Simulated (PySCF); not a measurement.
The calculation's input:

```
{"job": {"kind": "inter", "xc": "wB97M-D3(BJ)", "basis": "def2-TZVPD", "pairs": false}, "charge": 0, "multiplicity": 1, "parts": [{"atoms": "0-3", "charge": 0, "multiplicity": 1}, {"atoms": "4-9", "charge": 0, "multiplicity": 1}]}
N      0.507320     0.446503    -0.108744
H      1.348916    -0.083449     0.099017
H     -0.288514    -0.157638     0.076778
H      0.511796     0.643833    -1.105848
C      0.325055     2.746691     2.617926
O      0.389162     2.968935     1.241514
H     -0.574298     2.174987     2.916391
H      0.279940     3.722505     3.122586
H      1.212918     2.211387     3.005295
H      0.427379     2.107581     0.781638
```

Run with:

```sh
OMP_NUM_THREADS=1 python cluster_run.py task.json out
```

Geometry: PBE0-D3(BJ)/def2-SVPD.

Computed with wB97M-D3(BJ)/def2-TZVPD, SCF density, gas phase in PySCF.

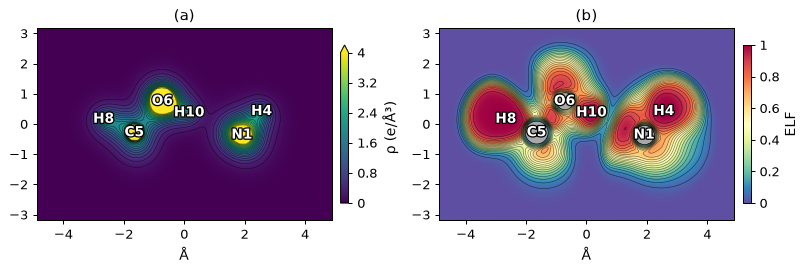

NH3···CH4O. (a) electron density; (b) ELF on the plane of atoms C5, O6 and H10. Grey discs cover the atomic cores in the ELF map.

Question: What does the map show?

Answer:
- The section cuts through N, H, C and O sites.
- N1···H10 (1.89 Å): the density falls to about 0.23 e/Å³ on the way; the ELF dips to about 0.15 between them; by its geometry a hydrogen bond between the two molecules, with no shared pair.
- C–O (1.40 Å): the density is about 2.1 e/Å³ at the midpoint, with its minimum of 1.9 e/Å³ about 0.5 Å from C; the ELF peaks at about 0.90 between the atoms; a polar covalent bond.
- O–H (0.98 Å): ρ at the midpoint is about 3.8 e/Å³; the ELF climbs to about 1 towards the hydrogen, as it does in any bond to H; a covalent bond by its length.
- N–H (1.02 Å): ρ is about 2.9 e/Å³ halfway; the ELF climbs to about 1 towards the hydrogen; a covalent bond by its length.
- C–H (1.10 Å): ρ at the midpoint is about 2 e/Å³; the ELF climbs to about 1 towards the hydrogen (a covalent bond by its length).
- The ELF also peaks beside O6, away from the bonds: lone-pair regions.

Cost: the PySCF run behind this (10 atoms in its input) took 23 s of wall time on one thread of Intel Xeon 6975P-C, with a peak memory of 0.58 GiB. The host was shared with other jobs.
